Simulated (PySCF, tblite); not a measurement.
# C₆H₁₃NO: Lewis adducts

Wanted: Lewis adducts for C₆H₁₃NO (`CNC(=O)C(C)(C)C`).

Programs: tblite 0.8.0 and PySCF 2.14.0, with routines of our own; each step states its level. All values are computed. Atoms count from 0.

### Step 1. The system as given

21 atoms, charge 0, multiplicity 1; geometry from: start built from the parent or by distance geometry.

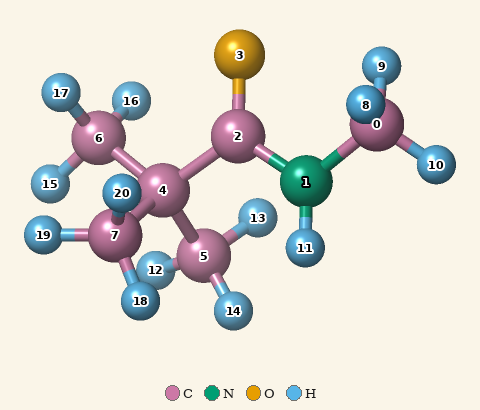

The starting geometry (carbon pink, nitrogen teal, oxygen amber, hydrogen blue).

### Step 2. Optimising the geometry with GFN2-xTB

Job settings and geometry (Å):

```
{"job": {"kind": "relax", "xc": "GFN2-xTB", "basis": "xTB"}, "charge": 0, "multiplicity": 1}
C      2.994200    -0.394400     0.110700
N      1.564900    -0.517200    -0.285600
C      0.666500     0.232400     0.524300
O      1.054700     0.991200     1.451200
C     -0.816500     0.139000     0.193800
C     -0.951100     0.615600    -1.258800
C     -1.664900     1.060600     1.015900
C     -1.314300    -1.259400     0.371200
H      3.307300    -1.186000     0.808500
H      3.148900     0.592400     0.570500
H      3.567100    -0.536300    -0.818200
H      1.251900    -1.138300    -1.041300
H     -1.946400     1.091600    -1.385900
H     -0.207200     1.469700    -1.361200
H     -0.685900    -0.134600    -1.982700
H     -2.709400     1.006400     0.628500
H     -1.308900     2.117100     0.947700
H     -1.697000     0.725000     2.083300
H     -1.248200    -1.872400    -0.542900
H     -2.336700    -1.244900     0.812500
H     -0.686800    -1.723600     1.168000
```

Run with:

```
$ OMP_NUM_THREADS=1 python redox_run.py task.json out
```

One launch serves the whole session: the jobs run in the order shown.

Output:

```text
step      E/eV     max force
  0    -719.84406    3.411
  1    -720.17770    2.806
  2    -720.28840    1.195
  3    -720.35449    0.647
  4    -720.39173    0.380
  5    -720.40790    0.480
  6    -720.43773    0.430
  7    -720.45198    0.242
  8    -720.46225    0.229
  9    -720.47095    0.235
 10    -720.48323    0.288
 11    -720.49554    0.278
 12    -720.50487    0.190
 13    -720.51094    0.169
 14    -720.51662    0.201
 15    -720.52220    0.181
 16    -720.52609    0.138
 17    -720.52839    0.105
 18    -720.53017    0.142
 19    -720.53214    0.159
 20    -720.53428    0.133
 21    -720.53659    0.099
 22    -720.53938    0.149
 23    -720.54304    0.175
 24    -720.54735    0.171
 25    -720.55191    0.182
 26    -720.55685    0.172
 27    -720.56230    0.198
 28    -720.56836    0.193
 29    -720.57438    0.194
 30    -720.57937    0.122
 31    -720.58354    0.153
 32    -720.58834    0.186
 33    -720.59459    0.210
 34    -720.60103    0.206
 35    -720.60544    0.214
 36    -720.56844    0.635
 37    -720.60972    0.104
 38    -720.61094    0.096
 39    -720.61399    0.088
 40    -720.61469    0.077
 41    -720.61566    0.044
 42    -720.61596    0.042
 43    -720.61630    0.036
 44    -720.61657    0.035
 45    -720.61681    0.035
 46    -720.61700    0.032
 47    -720.61717    0.034
 48    -720.61732    0.031
 49    -720.61740    0.016
 50    -720.61745    0.014
 51    -720.61748    0.015
 52    -720.61753    0.022
 53    -720.61759    0.021
 54    -720.61765    0.023
 55    -720.61771    0.023
 56    -720.61777    0.025
 57    -720.61785    0.023
 58    -720.61794    0.024
 59    -720.61803    0.025
 60    -720.61810    0.019
 61    -720.61817    0.022
 62    -720.61824    0.022
 63    -720.61830    0.019
 64    -720.61835    0.018
 65    -720.61839    0.017
 66    -720.61844    0.017
 67    -720.61852    0.026
 68    -720.61864    0.036
 69    -720.61877    0.038
 70    -720.61890    0.028
 71    -720.61902    0.023
 72    -720.61910    0.016
 73    -720.61914    0.013
 74    -720.61916    0.013
 75    -720.61918    0.010
 76    -720.61920    0.010
 77    -720.61922    0.008
```

Relaxation path: (not every step is listed)

| step | energy from step 0 (eV) | largest force (eV/Å) |
| --- | --- | --- |
| 0 | 0.0000 | 3.4114 |
| 1 | -0.3336 | 2.8061 |
| 2 | -0.4443 | 1.1952 |
| 3 | -0.5104 | 0.6470 |
| 4 | -0.5477 | 0.3804 |
| 5 | -0.5638 | 0.4805 |
| 6 | -0.5937 | 0.4299 |
| 7 | -0.6079 | 0.2423 |
| 8 | -0.6182 | 0.2290 |
| 14 | -0.6726 | 0.2014 |
| 20 | -0.6902 | 0.1332 |
| 26 | -0.7128 | 0.1715 |
| 32 | -0.7443 | 0.1864 |
| 38 | -0.7669 | 0.0957 |
| 44 | -0.7725 | 0.0352 |
| 50 | -0.7734 | 0.0136 |
| 56 | -0.7737 | 0.0246 |
| 62 | -0.7742 | 0.0224 |
| 68 | -0.7746 | 0.0359 |
| 72 | -0.7750 | 0.0163 |
| 73 | -0.7751 | 0.0127 |
| 74 | -0.7751 | 0.0132 |
| 75 | -0.7751 | 0.0102 |
| 76 | -0.7751 | 0.0102 |
| 77 | -0.7752 | 0.0079 |

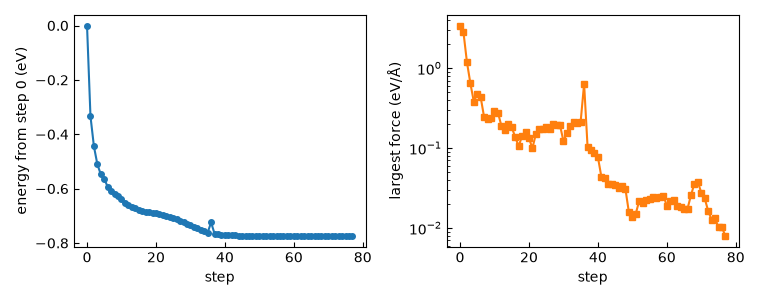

Energy and force, step by step.

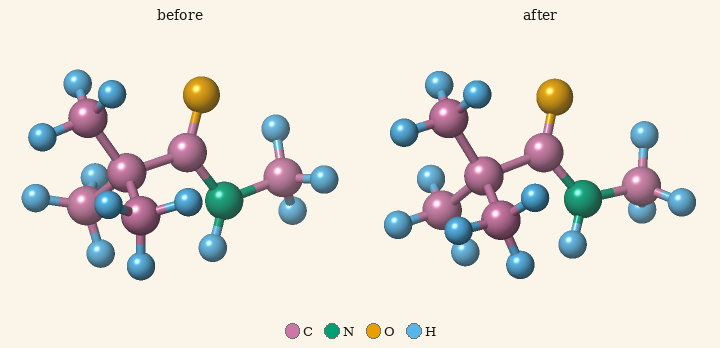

The geometry before (left) and after (right).

Distances of close pairs at the start and the end, largest changes first:

| bond | before (Å) | after (Å) | change (Å) |
| --- | --- | --- | --- |
| N1–C2 | 1.423 | 1.353 | -0.070 |
| C5–H13 | 1.137 | 1.088 | -0.050 |
| C0–N1 | 1.488 | 1.442 | -0.047 |
| C2–O3 | 1.259 | 1.213 | -0.046 |
| C4–C7 | 1.495 | 1.533 | +0.038 |
| C6–H17 | 1.119 | 1.087 | -0.033 |
| C4–C6 | 1.498 | 1.529 | +0.031 |
| C6–H16 | 1.117 | 1.086 | -0.031 |

The next job starts from the end point, and lists it.

### Step 3. Vibrational analysis with GFN2-xTB

Job settings and geometry (Å):

```
{"job": {"kind": "ir", "xc": "GFN2-xTB", "basis": "xTB"}, "charge": 0, "multiplicity": 1}
C      2.947047    -0.493627     0.084959
N      1.520422    -0.492925    -0.122567
C      0.690365     0.356266     0.525004
O      1.099011     1.187275     1.308082
C     -0.796042     0.198004     0.166035
C     -0.993402     0.640970    -1.288225
C     -1.609795     1.105105     1.090041
C     -1.253045    -1.253078     0.351032
H      3.277620    -1.442777     0.513275
H      3.173519     0.313311     0.780147
H      3.474956    -0.322240    -0.855440
H      1.145629    -1.176221    -0.758402
H     -2.048550     0.595803    -1.550320
H     -0.650643     1.664933    -1.417915
H     -0.443073     0.005987    -1.979691
H     -2.662582     1.078849     0.819336
H     -1.250913     2.128102     1.020730
H     -1.502535     0.783324     2.122577
H     -0.801549    -1.923514    -0.377754
H     -2.332978    -1.312743     0.230025
H     -1.001303    -1.606917     1.348494
```

Output:

```text
mode    cm-1     km/mol
  1      19.4      7.79
  2     114.9      1.17
  3     130.0      0.19
  4     156.9      0.35
  5     195.8      1.33
  6     203.3      1.92
  7     213.5      0.19
  8     260.5     15.82
  9     299.0      5.25
 10     341.4      1.99
 11     353.3     10.38
 12     375.8      3.45
 13     473.4     83.00
 14     481.8      2.49
 15     594.5      1.37
 16     698.0     10.94
 17     797.7      3.94
 18     901.6     11.36
 19     964.1      0.53
 20     969.0      3.63
 21     969.8      1.46
 22    1029.2      8.92
 23    1035.2      1.00
 24    1063.4     61.18
 25    1109.2      2.30
 26    1116.1     17.09
 27    1200.1     46.39
 28    1233.8      9.49
 29    1250.0     12.39
 30    1258.2      1.00
 31    1391.8      3.98
 32    1405.2      6.15
 33    1407.0      4.28
 34    1422.7    168.62
 35    1428.6      3.19
 36    1465.5     11.20
 37    1481.4      0.11
 38    1484.8     12.06
 39    1491.4      0.84
 40    1492.4      0.60
 41    1500.6      3.24
 42    1509.5      6.80
 43    1510.9     13.71
 44    1741.6    440.52
 45    2960.0     37.68
 46    2978.8     53.18
 47    3015.6     16.32
 48    3021.6     49.14
 49    3025.0      1.74
 50    3030.3     43.68
 51    3032.7      2.20
 52    3034.6     83.82
 53    3037.2     24.34
 54    3041.1     11.10
 55    3048.6     45.50
 56    3058.5     19.62
 57    3478.2      2.90
ZPE 480.326  H(298)-E 510.801  G(298)-E 388.757 kJ/mol  S 409.34 J/(mol K)
```

The strongest bands and the atoms that carry them (share of the mass-weighted mode):

| cm⁻¹ | km/mol | atoms |
| --- | --- | --- |
| 473 | 83.0 | H11 83 % |
| 1063 | 61.2 | C0 23 %, C2 23 % |
| 1200 | 46.4 | H11 46 %, C2 13 %, C0 13 %, N1 11 % |
| 1423 | 168.6 | N1 37 %, H11 21 %, C2 19 % |
| 1742 | 440.5 | C2 64 %, O3 33 % |
| 2979 | 53.2 | H10 65 %, H8 31 % |
| 3022 | 49.1 | H14 49 %, H12 30 % |
| 3035 | 83.8 | H15 65 %, H20 15 % |

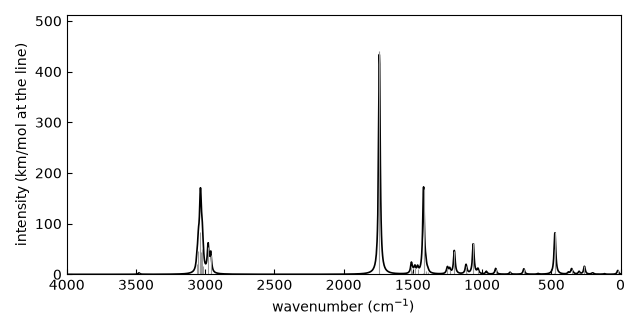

The infrared spectrum from these modes, unscaled. Lines are broadened to a width of 14 cm⁻¹ (Lorentzian).

### Step 4. Optimising the geometry at PBE0-D3(BJ)/ma-def2-SVP

The job, as its differences from that of step 3:

```diff
@@ -1,2 +1,2 @@
-{"job": {"kind": "ir", "xc": "GFN2-xTB", "basis": "xTB"}, "charge": 0, "multiplicity": 1}
+{"job": {"xc": "PBE0", "basis": "ma-def2-SVP", "d3": "d3bj", "grid": 1, "kind": "geom"}, "charge": 0, "multiplicity": 1}
 C      2.947047    -0.493627     0.084959
```

Output:

```text
step   0  E = -365.79799126  max force = 0.010739
step   1  E = -365.79963226  max force = 0.003217
step   2  E = -365.79966739  max force = 0.000354
step   3  E = -365.79967082  max force = 0.000282
optimisation converged
```

Run time: 78 s. Hardware: 1 thread of Arm Neoverse V1, shared host; peak memory 0.93 GiB.

Step by step:

| step | energy from step 0 (eV) | largest force component (eV/Å) |
| --- | --- | --- |
| 0 | 0.0000 | 0.5522 |
| 1 | -0.0447 | 0.1654 |
| 2 | -0.0456 | 0.0182 |
| 3 | -0.0457 | 0.0145 |

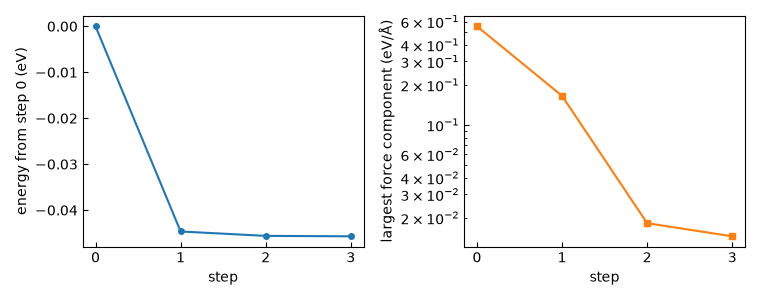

Energy and largest force along the relaxation.

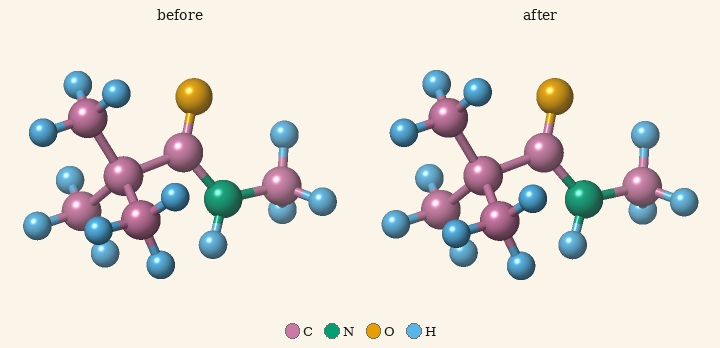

The geometry before (left) and after (right).

Distances of close pairs at the start and the end, largest changes first:

| bond | before (Å) | after (Å) | change (Å) |
| --- | --- | --- | --- |
| C6–H15 | 1.087 | 1.101 | +0.014 |
| C7–H18 | 1.088 | 1.102 | +0.013 |
| C5–H12 | 1.088 | 1.101 | +0.013 |
| C5–H13 | 1.088 | 1.101 | +0.013 |
| C5–H14 | 1.088 | 1.101 | +0.013 |
| C7–H20 | 1.088 | 1.101 | +0.013 |
| C7–H19 | 1.088 | 1.101 | +0.013 |
| C6–H17 | 1.087 | 1.099 | +0.013 |

The end geometry stands in the next job.

| at the end point | value |
| --- | --- |
| point group (found at 0.08 Å tolerance) | C1 |
| rotational constants (GHz, main isotopes) | 3.112, 1.455, 1.279 |
| dipole moment (D) | 3.66 |

### Step 5. Single point (C6H13NO): wB97X-D3(BJ)/ma-def2-SVP

Geometry: PBE0-D3(BJ)/ma-def2-SVP.

Job settings and geometry (Å):

```
{"job": {"kind": "sp", "xc": "wB97X", "basis": "ma-def2-SVP", "d3": "d3bj", "grid": 2}, "charge": 0, "multiplicity": 1}
C      2.957280    -0.506560     0.078020
N      1.531312    -0.512610    -0.114646
C      0.691771     0.337700     0.536887
O      1.096403     1.162869     1.336484
C     -0.799151     0.204088     0.171628
C     -0.993786     0.674995    -1.276682
C     -1.605954     1.096299     1.112021
C     -1.265540    -1.249446     0.319868
H      3.314341    -1.455611     0.510090
H      3.196617     0.306258     0.775356
H      3.490708    -0.328299    -0.869323
H      1.133024    -1.184637    -0.754978
H     -2.061992     0.642255    -1.543385
H     -0.644007     1.710597    -1.405847
H     -0.451601     0.043076    -1.997286
H     -2.675313     1.040294     0.856555
H     -1.278604     2.142294     1.039953
H     -1.479376     0.787664     2.159564
H     -0.784074    -1.930182    -0.400243
H     -2.350537    -1.313348     0.142845
H     -1.066155    -1.631961     1.332601
```

Output:

```text
coarse grid: 16728 points
cycle   1  E = -366.1826316336  dE =  1.229e+00  |g| = 8.321e-01  |ddm| = 6.840e+00
cycle   2  E = -366.0626441838  dE =  1.200e-01  |g| = 1.217e+00  |ddm| = 7.986e+00
cycle   3  E = -366.3361098891  dE = -2.735e-01  |g| = 6.496e-02  |ddm| = 5.669e+00
cycle   4  E = -366.3370297746  dE = -9.199e-04  |g| = 4.078e-02  |ddm| = 3.568e-01
cycle   5  E = -366.3373949869  dE = -3.652e-04  |g| = 7.283e-03  |ddm| = 1.329e-01
cycle   6  E = -366.3374159330  dE = -2.095e-05  |g| = 3.292e-03  |ddm| = 4.929e-02
cycle   7  E = -366.3374201384  dE = -4.205e-06  |g| = 1.135e-03  |ddm| = 1.964e-02
final grid: 159288 points
cycle   8  E = -366.3856810282  dE = -2.970e-05  |g| = 6.035e-03  |ddm| = 8.498e-02
cycle   9  E = -366.3856777285  dE =  3.300e-06  |g| = 7.775e-03  |ddm| = 4.770e-02
cycle  10  E = -366.3856887784  dE = -1.105e-05  |g| = 5.392e-04  |ddm| = 2.292e-02
cycle  11  E = -366.3856888571  dE = -7.873e-08  |g| = 2.417e-04  |ddm| = 1.838e-03
cycle  12  E = -366.3856888767  dE = -1.959e-08  |g| = 4.644e-05  |ddm| = 1.333e-03
cycle  13  E = -366.3856888779  dE = -1.182e-09  |g| = 2.766e-05  |ddm| = 2.398e-04
converged SCF energy = -366.3856888779
```

Run time: 25 s. Hardware: 1 thread of Arm Neoverse V1, shared host; peak memory 1 GiB.

The fields below are evaluated on a grid from the run's orbitals.

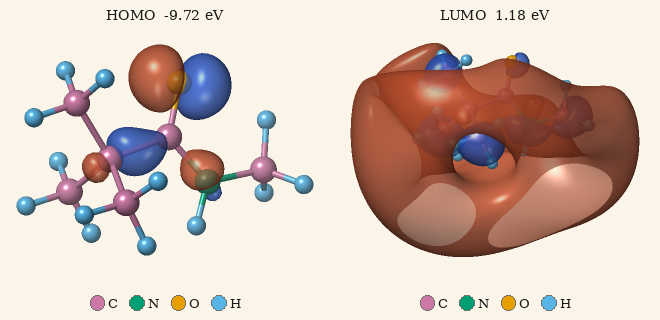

wB97X/ma-def2-SVP orbitals near the gap, drawn at the value that encloses 70 % of each; the two colours are the two signs. The LUMO is diffuse and is cut off by the edge of the grid.

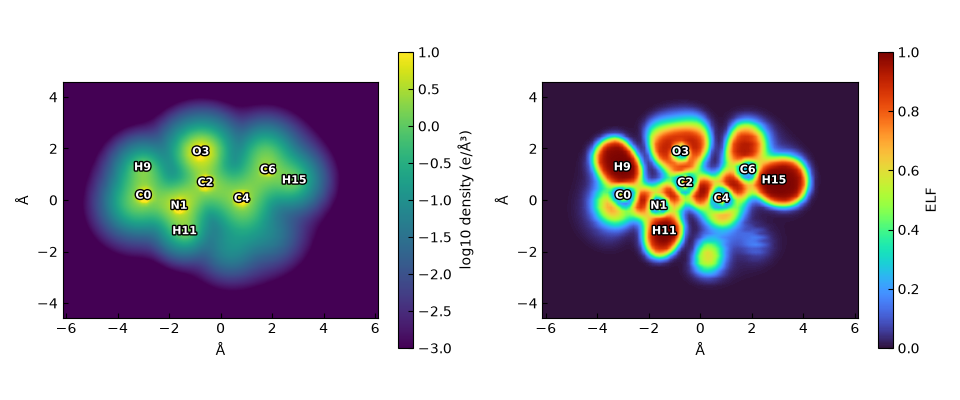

Density (left) and ELF (right) in a plane through or near 9 of the atoms.

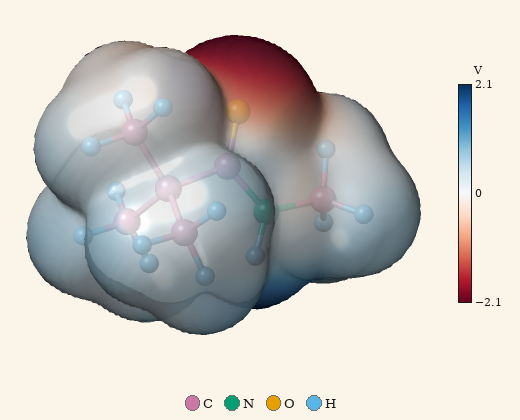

The potential that a unit positive charge feels on the 0.002 e/bohr³ surface, from -2.10 V near O3 to 1.99 V near H11.

### Step 6. Geometry optimisation with GFN2-xTB

This step treats C₆H₁₄NO−, `CN[C@H]([O-])C(C)(C)C`.

Job settings and geometry (Å):

```
{"job": {"kind": "relax", "xc": "GFN2-xTB", "basis": "xTB"}, "charge": -1, "multiplicity": 1}
C      2.973500    -0.512700     0.072700
N      1.520600    -0.504000    -0.137700
C      0.709200     0.330100     0.540100
O      1.093900     1.177500     1.315900
C     -0.802400     0.200200     0.183000
C     -1.004800     0.673300    -1.285500
C     -1.605500     1.102100     1.101000
C     -1.254100    -1.240400     0.324900
H      3.323300    -1.462400     0.508900
H      3.187300     0.303600     0.780700
H      3.483800    -0.332300    -0.876200
H      1.124600    -1.191300    -0.755100
H     -2.073200     0.644600    -1.526800
H     -0.636600     1.708700    -1.414700
H     -0.459100     0.060000    -1.996800
H     -2.681700     1.042200     0.877600
H     -1.277400     2.148500     1.043000
H     -1.482900     0.776200     2.156100
H     -0.786200    -1.924300    -0.391900
H     -2.341200    -1.310500     0.151700
H     -1.073700    -1.619400     1.337700
H      0.943900     0.962700    -0.339000
```

Output:

```text
step      E/eV     max force
  0    -733.97001   11.447
  1    -736.33438    5.088
  2    -737.10160    3.287
  3    -737.80732    1.703
  4    -737.92846    1.305
  5    -738.09464    0.781
  6    -738.13347    0.616
  7    -738.17303    0.552
  8    -738.20010    0.616
  9    -738.23650    0.407
 10    -738.25823    0.295
 11    -738.27230    0.269
 12    -738.28250    0.241
 13    -738.29244    0.222
 14    -738.30170    0.205
 15    -738.30848    0.160
 16    -738.31293    0.179
 17    -738.31712    0.178
 18    -738.32191    0.202
 19    -738.32655    0.192
 20    -738.33082    0.188
 21    -738.33555    0.226
 22    -738.34177    0.231
 23    -738.34995    0.219
 24    -738.35875    0.191
 25    -738.36624    0.216
 26    -738.37199    0.223
 27    -738.37734    0.226
 28    -738.38258    0.210
 29    -738.38898    0.288
 30    -738.39767    0.342
 31    -738.40946    0.356
 32    -738.42086    0.335
 33    -738.43244    0.231
 34    -738.44149    0.247
 35    -738.45067    0.303
 36    -738.45800    0.338
 37    -738.46547    0.266
 38    -738.46904    0.207
 39    -738.47348    0.217
 40    -738.47791    0.223
 41    -738.48297    0.190
 42    -738.48893    0.139
 43    -738.49322    0.151
 44    -738.49715    0.135
 45    -738.49772    0.210
 46    -738.50192    0.108
 47    -738.50422    0.110
 48    -738.50935    0.091
 49    -738.51142    0.105
 50    -738.51365    0.083
 51    -738.51486    0.082
 52    -738.51569    0.077
 53    -738.51663    0.074
 54    -738.51809    0.091
 55    -738.52006    0.120
 56    -738.52203    0.095
 57    -738.52345    0.179
 58    -738.52512    0.086
 59    -738.52710    0.071
 60    -738.52901    0.082
 61    -738.53060    0.094
 62    -738.53218    0.086
 63    -738.53368    0.084
 64    -738.53549    0.089
 65    -738.53755    0.112
 66    -738.53971    0.106
 67    -738.54183    0.102
 68    -738.54368    0.114
 69    -738.54535    0.155
 70    -738.54693    0.157
 71    -738.54870    0.116
 72    -738.54986    0.062
 73    -738.55064    0.043
 74    -738.55100    0.049
 75    -738.55123    0.045
 76    -738.55146    0.038
 77    -738.55165    0.024
 78    -738.55178    0.022
 79    -738.55188    0.023
 80    -738.55195    0.019
 81    -738.55201    0.016
 82    -738.55205    0.016
 83    -738.55209    0.017
 84    -738.55216    0.020
 85    -738.55223    0.021
 86    -738.55229    0.017
 87    -738.55232    0.011
 88    -738.55233    0.011
 89    -738.55235    0.012
 90    -738.55238    0.012
 91    -738.55239    0.008
```

Step by step: (not every step is listed)

| step | energy from step 0 (eV) | largest force (eV/Å) |
| --- | --- | --- |
| 0 | 0.0000 | 11.4468 |
| 1 | -2.3644 | 5.0884 |
| 2 | -3.1316 | 3.2869 |
| 3 | -3.8373 | 1.7030 |
| 4 | -3.9584 | 1.3052 |
| 5 | -4.1246 | 0.7811 |
| 6 | -4.1635 | 0.6165 |
| 7 | -4.2030 | 0.5518 |
| 8 | -4.2301 | 0.6156 |
| 15 | -4.3385 | 0.1602 |
| 22 | -4.3718 | 0.2311 |
| 29 | -4.4190 | 0.2878 |
| 36 | -4.4880 | 0.3381 |
| 43 | -4.5232 | 0.1510 |
| 50 | -4.5436 | 0.0832 |
| 57 | -4.5534 | 0.1792 |
| 64 | -4.5655 | 0.0893 |
| 71 | -4.5787 | 0.1159 |
| 78 | -4.5818 | 0.0220 |
| 85 | -4.5822 | 0.0210 |
| 86 | -4.5823 | 0.0166 |
| 87 | -4.5823 | 0.0112 |
| 88 | -4.5823 | 0.0110 |
| 89 | -4.5823 | 0.0122 |
| 90 | -4.5824 | 0.0119 |
| 91 | -4.5824 | 0.0081 |

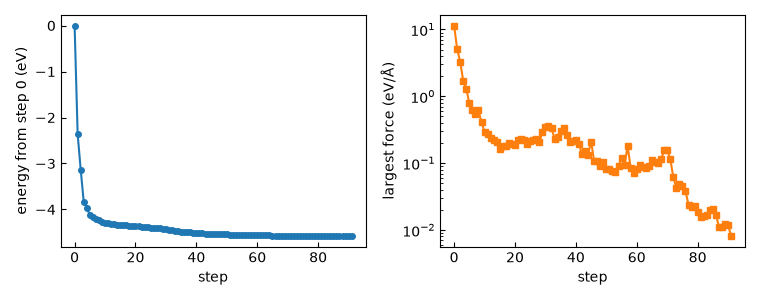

Energy and largest force along the relaxation.

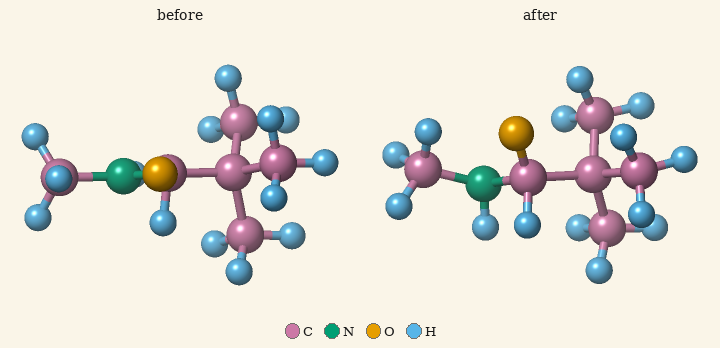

The geometry before (left) and after (right).

Close pairs (by a distance rule), those that changed most:

| bond | before (Å) | after (Å) | change (Å) |
| --- | --- | --- | --- |
| N1–C2 | 1.347 | 1.535 | +0.188 |
| C2–O3 | 1.212 | 1.282 | +0.071 |
| C2–H21 | 1.108 | 1.169 | +0.061 |
| C2–C4 | 1.559 | 1.594 | +0.035 |
| C4–C5 | 1.556 | 1.527 | -0.029 |
| C0–N1 | 1.468 | 1.439 | -0.029 |
| C6–H17 | 1.111 | 1.088 | -0.023 |
| C5–H13 | 1.106 | 1.091 | -0.016 |

The end geometry stands in the next job.

(Part 1 of 2 ends here.)
